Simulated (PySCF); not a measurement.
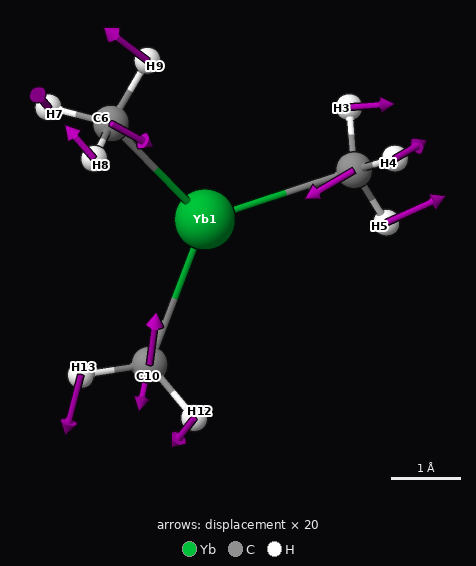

A relaxation of C₃H₉Yb. The starting structure is drawn; purple arrows show the displacements, magnified 20 times. The two geometries are superimposed by the best rigid fit.

A ball-and-stick model, seen at a tilt.

All numbers below come from PySCF 2.14.0, RKS r2SCAN, Yb lcecp-1-SVP with ECP59, C def2-SVP, H def2-SVP; non-relativistic Hamiltonian with scalar-relativistic core potentials; density fitting.

Input
```
mol = gto.M(atom='''
Yb     0.00000     0.00000     0.00000
C      2.39161    -0.00000     0.00000
H      2.75491     0.51382    -0.89000
H      2.75491     0.51382     0.89000
H      2.75494    -1.02769     0.00000
C     -1.19580     2.07119     0.00000
H     -1.82244     2.12891    -0.89000
H     -1.82244     2.12891     0.89000
H     -0.48746     2.89969     0.00000
C     -1.19580    -2.07119     0.00000
H     -0.93247    -2.64273    -0.89000
H     -0.93247    -2.64273     0.89000
H     -2.26748    -1.87200     0.00000''',
    basis={'Yb': 'lcecp-1-SVP', 'C': 'def2-SVP', 'H': 'def2-SVP'},
    ecp={'Yb': 'lcecp-1-SVP'},
    charge=0, spin=0)
mf = dft.RKS(mol, xc='R2SCAN')
mf.grids.atom_grid = (50, 194)  # f atoms: at least (60, 302), unpruned
mf = mf.density_fit()  # Yb AutoAux, C def2-universal-JKFIT, H def2-universal-JKFIT
mf.conv_tol = 1e-08; mf.max_cycle = 55
mf.kernel(dm0)
# quasi-Newton relaxation in Cartesian coordinates to a largest gradient under 0.00045 Eh/bohr, steps kept in the point group
```

Launched with:
```bash
OMP_NUM_THREADS=2 python run.py
```

Q: Describe the change and its energy.

A: The largest moves after the best rigid fit, 0.050 Å, are those of H5, H9 and H13. Largest moves by element: H 0.050 Å, C 0.044 Å. Yb stays in place. Among the contacts that change: Yb1–C10 2.392 → 2.349 Å, C10–H11 1.090 → 1.110 Å. Bond angles that change, for instance: H11–C10–H12 109.5° → 104.2°, Yb1–C10–H13 109.5° → 114.5°, H11–C10–H13 109.5° → 105.5°. Over 7 geometry steps the energy falls by 15.7 kJ/mol. Largest force component: 1.6 eV/Å at the start, 0.0084 eV/Å at the end. Cost: 62 s on 2 threads of Arm Neoverse V1, on a shared host, peak memory 1.6 GiB.
